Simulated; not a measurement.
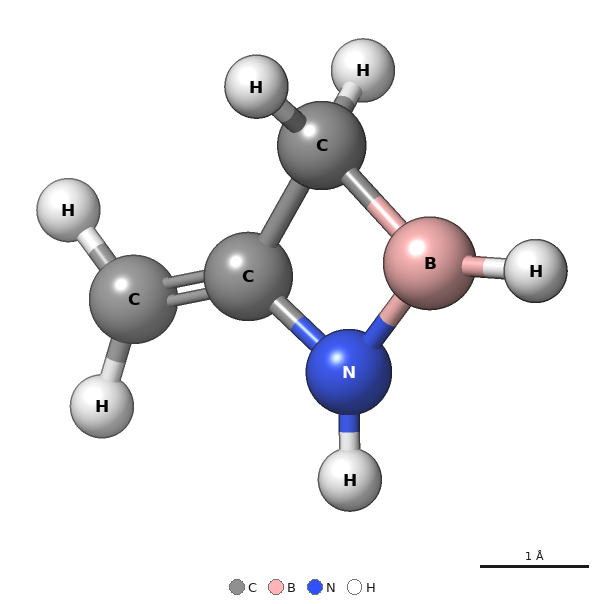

The structure as it stands in the input.

Input file:

```yaml
crystal:
  periodic: [false, false, false]
  atoms:
    - {symbol: C, position_ang: [-1.362168, 1.133127, 0.170901]}
    - {symbol: C, position_ang: [-0.345935, 0.299956, 0.000537]}
    - {symbol: C, position_ang: [0.452135, -0.638674, 0.893873]}
    - {symbol: B, position_ang: [1.232314, -0.937322, -0.468030]}
    - {symbol: N, position_ang: [0.398131, -0.026902, -1.146945]}
    - {symbol: H, position_ang: [-1.808884, 1.249353, 1.148955]}
    - {symbol: H, position_ang: [-1.769164, 1.712843, -0.649299]}
    - {symbol: H, position_ang: [-0.135993, -1.449630, 1.328021]}
    - {symbol: H, position_ang: [1.001937, -0.135803, 1.691910]}
    - {symbol: H, position_ang: [2.132081, -1.604405, -0.873227]}
    - {symbol: H, position_ang: [0.270844, 0.340557, -2.076094]}
basis:
  gaussian: {orbitals: "6-31G*"}
hamiltonian: {xc: {name: revPBE}}
md: {timestep: 0.5 fs, n_steps: 50, ensemble: nvt_langevin, temperature: 1000, initial_velocities: maxwell_boltzmann, friction: 0.01, seed: 487}
```

Command:

```sh
dft run in.yaml --threads 2 --pin off --events-out ev --progress --plain --max-ram 4352MiB
```

Result (its end):

```
mean field -5372.45459948 eV, -197.4340649502 hartree, gradient 1.8e-5 eV, S^2 0.000000; 0 other end points of the search recorded, 0 dependent functions left out
the calculation of the forces begins
reference -5372.45462910 eV, -197.4340660389 hartree; 18, 18 occupied and 69, 69 virtual orbitals, 1078 factors
1078 factors; their error is unknown
mean field -5372.45459948 eV, -197.4340649502 hartree, gradient 1.8e-5 eV, S^2 0.000000; 1 other end points of the search recorded, 0 dependent functions left out
the calculation of the forces begins
reference -5372.45462910 eV, -197.4340660389 hartree; 18, 18 occupied and 69, 69 virtual orbitals, 1078 factors
md step    50: t =    25.00 fs  T =   696.6 K  F+E_penalty+E_count = -5372.45459948 eV  E_kin = 0.990425 eV  (53 SCF iters)
Total energy: -5372.45462910 eV, -197.4340660389 hartree
Atom 0 at    -1.248233     1.238876     0.384630 Å, force     1.189160    -0.810253     0.987671 eV/Å
Atom 1 at    -0.292366     0.331514    -0.009278 Å, force     0.475500     0.089961     1.707422 eV/Å
Atom 2 at     0.823766    -0.538973     0.806879 Å, force    -2.014501     0.575661    -1.706655 eV/Å
Atom 3 at     1.263396    -1.086200    -0.647871 Å, force    -2.137415     2.373765     0.875117 eV/Å
Atom 4 at     0.219826    -0.177317    -1.183886 Å, force     0.369733    -0.711138    -3.773843 eV/Å
Atom 5 at    -1.268708     1.332227     1.506854 Å, force    -0.279239     0.191115    -0.954015 eV/Å
Atom 6 at    -1.895261     1.922740    -0.192114 Å, force     0.263381    -0.517938    -0.125015 eV/Å
Atom 7 at     0.345034    -1.247243     1.438522 Å, force    -0.488189    -0.994304     1.095434 eV/Å
Atom 8 at     1.403613     0.139625     1.362486 Å, force     1.410092     0.903775     1.064209 eV/Å
Atom 9 at     2.026547    -1.874279    -1.024054 Å, force     0.569198    -0.564151    -0.821273 eV/Å
Atom 10 at    -0.148680     0.088803    -2.167214 Å, force     0.642281    -0.536494     1.650949 eV/Å
Dipole moment:    -0.003623     0.016186    -0.192672 e Å
```

The calculation finished and met its thresholds.

Timing: the run behind this (11 atoms in its input) took 51 s on 2 threads of AMD EPYC 9B14. The host was shared, and the program was a development build.
